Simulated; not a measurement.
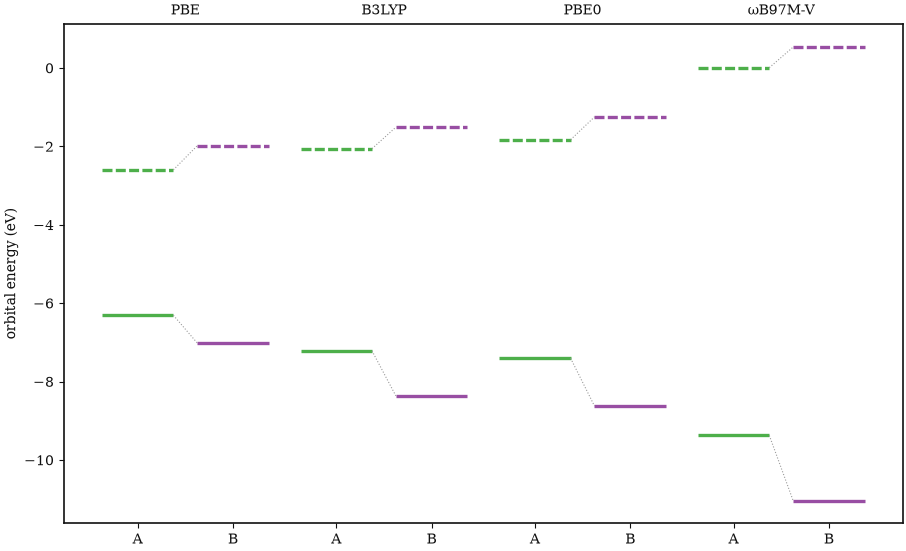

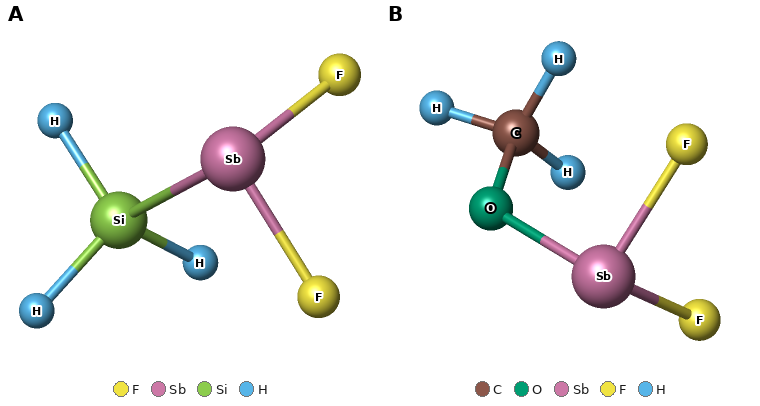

One change: A, SiSbH₃F₂ (SMILES [F][Sb]([F])[SiH3]), becomes B, CH₃F₂OSb (SMILES C[O][Sb]([F])[F]). SiH₃ on Sb is replaced by CH₃O (bound through O). HOMO (solid) and LUMO (dashed) computed in def2-TZVPP at PBE0-D4/def2-TZVP geometries, both minima by their frequencies, gas phase. Empty levels above zero depend strongly on the basis.

**What does the change do to HOMO and LUMO?**

PBE: the HOMO falls by 0.71 eV, the LUMO rises by 0.61 eV, and the separation goes from 3.71 to 5.03 eV. B3LYP: the HOMO falls by 1.15 eV, the LUMO rises by 0.55 eV, and the separation goes from 5.16 to 6.85 eV. PBE0: the HOMO falls by 1.22 eV, the LUMO rises by 0.58 eV, and the separation goes from 5.58 to 7.38 eV. ωB97M-V: the HOMO falls by 1.66 eV, the LUMO rises by 0.53 eV, and the separation goes from 9.38 to 11.57 eV.

**Do the functionals agree on the effect?**

They agree on the direction for both levels; the HOMO shift lies between −1.66 and −0.71 eV and the LUMO shift between 0.53 and 0.61 eV, while the separations themselves differ by up to 6.5 eV between functionals.

Note: core potentials past krypton; spin-orbit coupling is left out, and with Sb it can shift these values; one conformer of each flexible molecule.
